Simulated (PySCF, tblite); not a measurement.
**CH14Ge2SSi2, an adsorbate on a surface model (Si site with back bonds [SiH3], [GeH3], [GeH3]): infrared bands, interaction energy and NMR shifts**

Wanted: the infrared bands, interaction energy and NMR shifts for `[SiH3][Si](S)([GeH3])[GeH3]` with `C`.

Computed with tblite 0.8.0 and PySCF 2.14.0; each step states its level. No surroundings beyond the atoms listed, unless a continuum is named. Atoms count from 0, parts from 1.

## 1. The system as given

20 atoms, charge 0, multiplicity 1; geometry: rigid parts in contact. Parts: 1 = atoms 0–14, `[SiH3][Si](S)([GeH3])[GeH3]`, charge 0; 2 = atoms 15–19, `C`, charge 0.

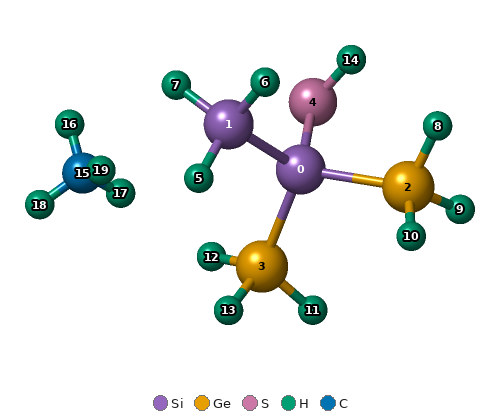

The starting geometry (silicon purple, germanium amber, sulfur pink, hydrogen teal, carbon blue), atoms numbered.

## 2. Search for minima with GFN2-xTB

What the job is given:

```
{"job": {"kind": "dock", "xc": "GFN2-xTB", "basis": "xTB"}, "charge": 0, "multiplicity": 1, "parts": [{"atoms": "0-14", "charge": 0, "multiplicity": 1}, {"atoms": "15-19", "charge": 0, "multiplicity": 1}]}
Si    -0.129243     0.124337    -0.305732
Si    -2.042012    -1.030880     0.428902
Ge     0.830858     1.494332     1.375147
Ge     1.534465    -1.250745    -1.259386
S     -0.640299     1.484113    -1.937047
H     -1.620067    -2.292237     1.041258
H     -2.753059    -0.239823     1.438602
H     -2.974174    -1.323489    -0.660203
H     -0.161258     2.452405     1.973866
H      1.974811     2.381640     0.982672
H      1.343573     0.728220     2.557757
H      2.926914    -0.694949    -1.293727
H      1.271896    -1.693813    -2.664461
H      1.679988    -2.532538    -0.491931
H     -1.242395     2.393427    -1.185718
C     -1.992820    -3.559280    -1.929467
H     -2.835609    -3.175785    -2.489627
H     -1.114125    -2.966861    -2.149063
H     -1.813214    -4.589677    -2.207633
H     -2.209938    -3.504440    -0.870762
```

Level: GFN2-xTB search for minima from random contacts, gas phase.

On the command line:

```sh
$ OMP_NUM_THREADS=1 python cluster_run.py task.json out
```

The driver reads the jobs from task.json and runs them one after another.

What it wrote:

```text
step      E/eV     max force
  0    -539.69974    0.195
  1    -539.70139    0.173
  2    -539.70688    0.224
  3    -539.71296    0.285
  4    -539.72306    0.332
  5    -539.73306    0.287
  6    -539.74039    0.267
  7    -539.74535    0.222
  8    -539.75048    0.282
  9    -539.75491    0.231
 10    -539.75769    0.109
 11    -539.75958    0.112
 12    -539.76168    0.148
 13    -539.76443    0.188
 14    -539.76745    0.170
 15    -539.76974    0.095
 16    -539.77113    0.091
 17    -539.77238    0.122
 18    -539.77380    0.118
 19    -539.77510    0.075
 20    -539.77607    0.075
 21    -539.77683    0.087
 22    -539.77765    0.094
 23    -539.77859    0.089
 24    -539.77939    0.072
 25    -539.77978    0.045
 26    -539.77992    0.025
 27    -539.78000    0.022
 28    -539.78009    0.023
 29    -539.78018    0.026
 30    -539.78029    0.032
 31    -539.78041    0.037
 32    -539.78058    0.036
 33    -539.78079    0.047
 34    -539.78099    0.050
 35    -539.78116    0.034
 36    -539.78132    0.041
 37    -539.78154    0.059
 38    -539.78191    0.077
 39    -539.78241    0.091
 40    -539.78284    0.061
 41    -539.78307    0.039
 42    -539.78322    0.032
 43    -539.78341    0.053
 44    -539.78371    0.073
 45    -539.78410    0.069
 46    -539.78451    0.061
 47    -539.78493    0.060
 48    -539.78539    0.060
 49    -539.78585    0.065
 50    -539.78621    0.040
 51    -539.78642    0.036
 52    -539.78660    0.036
 53    -539.78682    0.048
 54    -539.78705    0.041
 55    -539.78721    0.025
 56    -539.78729    0.018
 57    -539.78734    0.018
 58    -539.78739    0.019
 59    -539.78744    0.025
 60    -539.78750    0.026
 61    -539.78756    0.018
 62    -539.78762    0.020
 63    -539.78767    0.020
 64    -539.78772    0.023
 65    -539.78777    0.024
 66    -539.78782    0.017
 67    -539.78786    0.014

distinct minima (kcal/mol above the lowest): 0.00 1.28 1.53 1.70
binding energy -2.164 kcal/mol
```

Along the way: (not every step is listed)

| step | energy from step 0 (eV) | largest force (eV/Å) |
| --- | --- | --- |
| 0 | 0.0000 | 0.1951 |
| 2 | -0.0071 | 0.2242 |
| 4 | -0.0233 | 0.3320 |
| 6 | -0.0407 | 0.2674 |
| 8 | -0.0507 | 0.2819 |
| 10 | -0.0580 | 0.1091 |
| 12 | -0.0619 | 0.1480 |
| 14 | -0.0677 | 0.1700 |
| 16 | -0.0714 | 0.0905 |
| 20 | -0.0763 | 0.0760 |
| 24 | -0.0797 | 0.0718 |
| 28 | -0.0803 | 0.0231 |
| 32 | -0.0808 | 0.0357 |
| 36 | -0.0816 | 0.0403 |
| 40 | -0.0831 | 0.0620 |
| 44 | -0.0840 | 0.0731 |
| 48 | -0.0856 | 0.0599 |
| 52 | -0.0869 | 0.0364 |
| 56 | -0.0875 | 0.0182 |
| 58 | -0.0876 | 0.0185 |
| 60 | -0.0878 | 0.0262 |
| 62 | -0.0879 | 0.0201 |
| 64 | -0.0880 | 0.0230 |
| 66 | -0.0881 | 0.0171 |
| 67 | -0.0881 | 0.0136 |

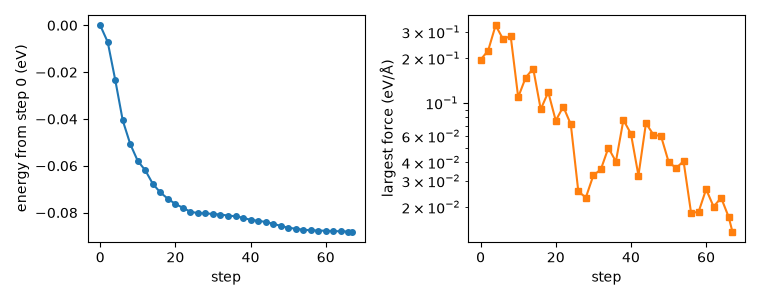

Energy and force, step by step.

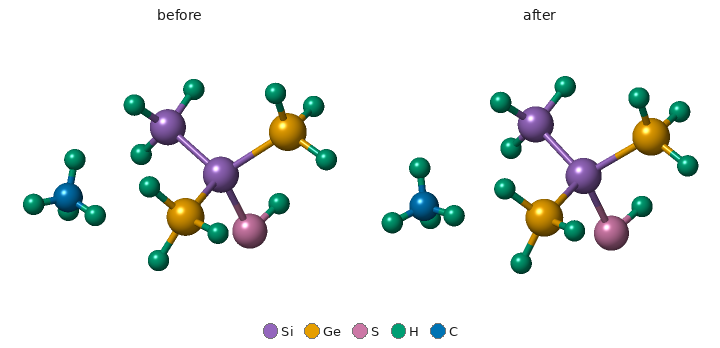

The geometry before (left) and after (right).

Distances of close pairs at the start and the end, largest changes first:

| bond | before (Å) | after (Å) | change (Å) |
| --- | --- | --- | --- |
| C15–H17 | 1.082 | 1.085 | +0.002 |
| Ge3–H12 | 1.496 | 1.498 | +0.002 |
| Si0–Ge3 | 2.360 | 2.358 | -0.001 |
| Ge2–H10 | 1.499 | 1.500 | +0.001 |
| Si1–H7 | 1.463 | 1.462 | -0.001 |
| Ge3–H13 | 1.501 | 1.502 | +0.001 |
| Ge2–H8 | 1.504 | 1.504 | +0.001 |
| Si0–Si1 | 2.352 | 2.353 | +0.000 |

Contacts between the parts in the structure taken on (a selection, picked against the atoms' radii; other short pairs can be missing):

| atoms | distance (Å) | kind (by distance and angle) | angle (°) |
| --- | --- | --- | --- |
| Ge3···H17 | 3.07 | inside the van der Waals sum | – |

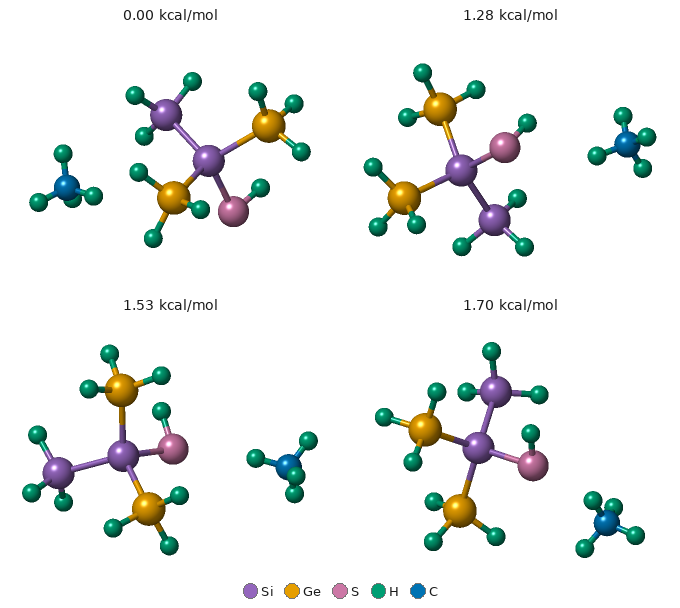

The minima found from 4 starts, with xTB energies counted from the lowest.

## 3. Infrared spectrum: GFN2-xTB

What the job is given:

```
{"job": {"kind": "ir", "xc": "GFN2-xTB", "basis": "xTB"}, "charge": 0, "multiplicity": 1, "parts": [{"atoms": "0-14", "charge": 0, "multiplicity": 1}, {"atoms": "15-19", "charge": 0, "multiplicity": 1}]}
Si    -0.188031     0.171080    -0.265576
Si    -2.124054    -0.849111     0.598115
Ge     0.887995     1.538783     1.345524
Ge     1.385703    -1.290063    -1.240425
S     -0.694758     1.500913    -1.922641
H     -1.753409    -2.136303     1.189731
H     -2.692245    -0.006115     1.655491
H     -3.158141    -1.067490    -0.412533
H     -0.041533     2.555142     1.950133
H      2.062167     2.365062     0.910407
H      1.394670     0.773073     2.532227
H      2.813995    -0.835460    -1.183688
H      1.157694    -1.620562    -2.683617
H      1.403186    -2.623591    -0.550137
H     -1.262663     2.439239    -1.180863
C     -1.832394    -3.742074    -2.077382
H     -2.623097    -3.208580    -2.588159
H     -0.943333    -3.121910    -2.039499
H     -1.609963    -4.655647    -2.612996
H     -2.147495    -3.982429    -1.070664
```

With the program's defaults for keys left out, this is: GFN2-xTB harmonic vibrations, gas phase.

What it wrote:

```text
mode    cm-1     km/mol
  1     -48.5      0.09
  2      -8.6      0.03
  3      41.7      0.32
  4      42.8      0.06
  5      49.7      0.15
  6      50.2      0.64
  7      58.8      0.51
  8      71.7      0.05
  9      78.6      2.69
 10      82.8      2.96
 11      94.2      6.39
 12      96.0      1.96
 13     102.7      5.06
 14     138.5      5.01
 15     145.5     34.20
 16     232.1      6.86
 17     331.0     15.58
 18     335.2     13.75
 19     357.9     16.15
 20     365.3     36.72
 21     381.5     15.52
 22     413.1     42.14
 23     450.8      4.30
 24     461.0      5.52
 25     496.0     22.56
 26     680.0     40.67
 27     743.2    919.06
 28     776.0    716.82
 29     786.2    370.34
 30     794.8    106.45
 31     808.7    377.95
 32     873.4     77.69
 33     880.3     73.52
 34     881.8     87.55
 35     885.9    216.06
 36    1375.1     22.19
 37    1380.8     12.44
 38    1382.1      9.41
 39    1548.5      0.19
 40    1549.4      3.01
 41    1915.2    206.03
 42    1928.9    194.04
 43    2005.0    339.31
 44    2015.9    100.73
 45    2025.1    795.14
 46    2034.0    547.57
 47    2222.1    221.20
 48    2242.3    266.95
 49    2264.1    245.67
 50    2457.1    101.65
 51    3063.3     37.84
 52    3096.2      9.91
 53    3105.6     25.98
 54    3106.0     21.31
```

The strongest bands and the atoms that carry them:

| cm⁻¹ | km/mol | atoms |
| --- | --- | --- |
| 743 | 919.1 | H7 29 %, H5 28 %, H6 26 % |
| 776 | 716.8 | H13 14 %, H10 14 %, H9 14 %, H11 14 % |
| 786 | 370.3 | H5 50 %, H6 18 %, H7 16 % |
| 809 | 377.9 | H10 16 %, H8 15 %, H9 15 %, H12 14 % |
| 2025 | 795.1 | H9 31 %, H10 26 %, H11 25 %, H13 16 % |
| 2034 | 547.6 | H12 69 %, H11 13 %, H13 11 % |

Strongest bands of the parts alone (cm⁻¹, km/mol): part 1: 745 (946), 776 (617), 2030 (787); part 2: 3103 (29), 3104 (29), 3104 (29). Tight-binding stretches of bonds to Ge, As and heavier atoms can be hundreds of cm⁻¹ off.

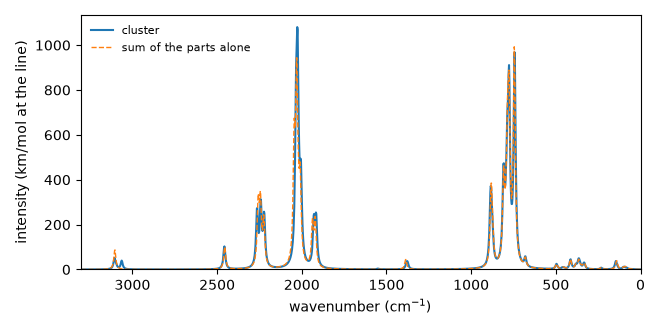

Infrared spectrum, unscaled, lines 14 cm⁻¹ wide, with the parts alone dashed.

On forming the cluster at 298.15 K and 1 atm (harmonic, kcal/mol): zero-point energy +0.51, all enthalpy terms beyond the electronic energy -0.07, −TΔS +9.56. 2 imaginary modes are left out of these sums, so they are rough.

## 4. Interaction energy: PBE0-D3(BJ)/def2-SVP

The job, as its differences from that of step 3:

```diff
@@ -1,2 +1,2 @@
-{"job": {"kind": "ir", "xc": "GFN2-xTB", "basis": "xTB"}, "charge": 0, "multiplicity": 1, "parts": [{"atoms": "0-14", "charge": 0, "multiplicity": 1}, {"atoms": "15-19", "charge": 0, "multiplicity": 1}]}
+{"job": {"kind": "inter", "xc": "PBE0", "basis": "def2-SVP", "disp": "d3bj", "pairs": false}, "charge": 0, "multiplicity": 1, "parts": [{"atoms": "0-14", "charge": 0, "multiplicity": 1}, {"atoms": "15-19", "charge": 0, "multiplicity": 1}]}
 Si    -0.188031     0.171080    -0.265576
```

Level: PBE0-D3(BJ)/def2-SVP interaction energy, counterpoise and uncorrected, gas phase.

What it wrote:

```text
part 1, own basis, geometry of the cluster
coarse grid: 58696 points
cycle   1  E = -5135.4338721368  dE = -1.155e+00  |g| = 4.968e-01  |ddm| = 3.652e+00
cycle   2  E = -5135.4229533905  dE =  1.092e-02  |g| = 5.370e-01  |ddm| = 8.759e-01
cycle   3  E = -5135.4692159079  dE = -4.626e-02  |g| = 4.238e-02  |ddm| = 5.652e-01
cycle   4  E = -5135.4698276990  dE = -6.118e-04  |g| = 1.800e-02  |ddm| = 9.210e-02
cycle   5  E = -5135.4699317157  dE = -1.040e-04  |g| = 2.920e-03  |ddm| = 2.770e-02
cycle   6  E = -5135.4699341542  dE = -2.438e-06  |g| = 6.606e-04  |ddm| = 5.172e-03
final grid: 115400 points
cycle   7  E = -5135.4699996304  dE = -4.300e-08  |g| = 6.903e-04  |ddm| = 2.587e-03
cycle   8  E = -5135.4699996094  dE =  2.098e-08  |g| = 7.829e-04  |ddm| = 2.173e-03
cycle   9  E = -5135.4699998018  dE = -1.924e-07  |g| = 6.197e-05  |ddm| = 1.082e-03
cycle  10  E = -5135.4699998027  dE = -9.159e-10  |g| = 5.906e-06  |ddm| = 7.406e-05
converged SCF energy = -5135.4699998027

part 2, own basis, geometry of the cluster
coarse grid: 3568 points
cycle   1  E = -40.4044395945  dE = -1.744e-01  |g| = 2.537e-01  |ddm| = 1.788e+00
cycle   2  E = -40.4029196366  dE =  1.520e-03  |g| = 2.687e-01  |ddm| = 4.446e-01
cycle   3  E = -40.4221530094  dE = -1.923e-02  |g| = 1.667e-03  |ddm| = 2.163e-01
cycle   4  E = -40.4221537365  dE = -7.271e-07  |g| = 1.894e-04  |ddm| = 2.633e-03
final grid: 32696 points
cycle   5  E = -40.4279567189  dE = -7.400e-06  |g| = 4.636e-03  |ddm| = 1.061e-02
cycle   6  E = -40.4279560926  dE =  6.263e-07  |g| = 4.881e-03  |ddm| = 7.383e-03
cycle   7  E = -40.4279622579  dE = -6.165e-06  |g| = 1.498e-05  |ddm| = 3.880e-03
cycle   8  E = -40.4279622580  dE = -6.078e-11  |g| = 3.905e-06  |ddm| = 2.069e-05
converged SCF energy = -40.4279622580

part 1, own basis, relaxed alone
coarse grid: 58696 points
cycle   1  E = -5135.4342369663  dE = -1.155e+00  |g| = 4.971e-01  |ddm| = 3.651e+00
cycle   2  E = -5135.4233635650  dE =  1.087e-02  |g| = 5.372e-01  |ddm| = 8.770e-01
cycle   3  E = -5135.4696075965  dE = -4.624e-02  |g| = 4.211e-02  |ddm| = 5.652e-01
cycle   4  E = -5135.4702098446  dE = -6.022e-04  |g| = 1.800e-02  |ddm| = 9.145e-02
cycle   5  E = -5135.4703138786  dE = -1.040e-04  |g| = 2.912e-03  |ddm| = 2.769e-02
cycle   6  E = -5135.4703163130  dE = -2.434e-06  |g| = 6.645e-04  |ddm| = 5.172e-03
final grid: 115400 points
cycle   7  E = -5135.4703241884  dE = -3.594e-08  |g| = 7.083e-04  |ddm| = 2.632e-03
cycle   8  E = -5135.4703241633  dE =  2.512e-08  |g| = 8.122e-04  |ddm| = 2.220e-03
cycle   9  E = -5135.4703243670  dE = -2.038e-07  |g| = 6.232e-05  |ddm| = 1.110e-03
cycle  10  E = -5135.4703243680  dE = -9.841e-10  |g| = 6.293e-06  |ddm| = 7.884e-05
converged SCF energy = -5135.4703243680

part 2, own basis, relaxed alone
coarse grid: 3568 points
cycle   1  E = -40.4043936844  dE = -1.737e-01  |g| = 2.541e-01  |ddm| = 1.789e+00
cycle   2  E = -40.4028900639  dE =  1.504e-03  |g| = 2.689e-01  |ddm| = 4.452e-01
cycle   3  E = -40.4221575934  dE = -1.927e-02  |g| = 1.669e-03  |ddm| = 2.165e-01
cycle   4  E = -40.4221583205  dE = -7.271e-07  |g| = 1.897e-04  |ddm| = 2.636e-03
final grid: 32696 points
cycle   5  E = -40.4279247183  dE = -6.680e-06  |g| = 4.628e-03  |ddm| = 1.005e-02
cycle   6  E = -40.4279240954  dE =  6.229e-07  |g| = 4.883e-03  |ddm| = 7.423e-03
cycle   7  E = -40.4279302647  dE = -6.169e-06  |g| = 1.287e-05  |ddm| = 3.874e-03
cycle   8  E = -40.4279302647  dE = -3.663e-11  |g| = 4.756e-06  |ddm| = 1.697e-05
converged SCF energy = -40.4279302647

cluster
final grid: 148096 points
cycle   1  E = -5175.8985653561  dE = -1.399e-03  |g| = 7.949e-03  |ddm| = 2.872e-01
cycle   2  E = -5175.8985737354  dE = -8.379e-06  |g| = 7.000e-03  |ddm| = 2.218e-02
cycle   3  E = -5175.8985878611  dE = -1.413e-05  |g| = 8.856e-04  |ddm| = 8.197e-03
cycle   4  E = -5175.8985880666  dE = -2.055e-07  |g| = 3.528e-04  |ddm| = 1.572e-03
cycle   5  E = -5175.8985880948  dE = -2.818e-08  |g| = 1.070e-04  |ddm| = 5.429e-04
cycle   6  E = -5175.8985880978  dE = -2.976e-09  |g| = 1.547e-05  |ddm| = 1.470e-04
cycle   7  E = -5175.8985880979  dE = -9.459e-11  |g| = 5.590e-06  |ddm| = 2.875e-05
converged SCF energy = -5175.8985880979

part 1 in the basis of the cluster
final grid: 148096 points
cycle   1  E = -5135.4704570952  dE = -4.636e-04  |g| = 1.135e-03  |ddm| = 2.018e-01
cycle   2  E = -5135.4704576822  dE = -5.870e-07  |g| = 5.073e-04  |ddm| = 7.840e-03
cycle   3  E = -5135.4704577224  dE = -4.015e-08  |g| = 3.662e-04  |ddm| = 1.347e-03
cycle   4  E = -5135.4704577715  dE = -4.914e-08  |g| = 5.120e-05  |ddm| = 6.049e-04
cycle   5  E = -5135.4704577722  dE = -6.985e-10  |g| = 6.546e-06  |ddm| = 7.719e-05
converged SCF energy = -5135.4704577722

part 2 in the basis of the cluster
final grid: 148096 points
cycle   1  E = -40.4282348465  dE = -2.708e-04  |g| = 1.569e-03  |ddm| = 1.073e-01
cycle   2  E = -40.4282365028  dE = -1.656e-06  |g| = 5.619e-04  |ddm| = 6.742e-03
cycle   3  E = -40.4282365545  dE = -5.169e-08  |g| = 3.943e-04  |ddm| = 8.626e-04
cycle   4  E = -40.4282365953  dE = -4.083e-08  |g| = 3.080e-05  |ddm| = 3.626e-04
cycle   5  E = -40.4282365956  dE = -2.611e-10  |g| = 1.049e-06  |ddm| = 2.907e-05
converged SCF energy = -40.4282365956

Interaction energy (kcal/mol)
  counterpoise       -1.632
  uncorrected        -2.094
  dispersion part    -1.698
  deformation         0.176
  binding            -1.455

Decomposition of the uncorrected value (kcal/mol)
  electrostatic      -0.613
  Pauli               1.109
  orbital            -0.892
  dispersion         -1.698

Charge of each part in the cluster: -0.002 0.002
```

It took 1.9 min on 1 thread of Arm Neoverse N1, shared host; peak memory 0.7 GiB.

Contacts at this geometry (a selection, picked against the atoms' radii; other short pairs can be missing):

| atoms | distance (Å) | kind (by distance and angle) | angle (°) |
| --- | --- | --- | --- |
| Ge3···H17 | 3.07 | inside the van der Waals sum | – |

The decomposition goes in steps from the parts' own densities: electrostatics between them unchanged, then the rise on making their orbitals orthogonal (called Pauli here; it holds the exchange-correlation between the parts too, so it can be small or negative at long range), then orbital relaxation, then the dispersion term. Charges of the parts share the cluster's density out in proportion to the parts' own densities.

The SCF energies in the log hold no dispersion term; the tabulated energies do.

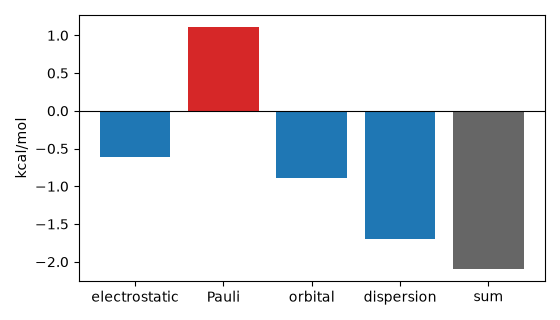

The terms of the uncorrected interaction energy.

The parts:

| part | SMILES | deformation (kcal/mol) | HOMO alone (eV) | charge in the cluster (e) |
| --- | --- | --- | --- | --- |
| 1 | [SiH3][Si](S)([GeH3])[GeH3] | 0.20 | -7.07 | -0.002 |
| 2 | C | -0.02 | -10.95 | 0.002 |

A deformation below zero shows that the part was relaxed at another level.

(Continued in part 2 of 3.)
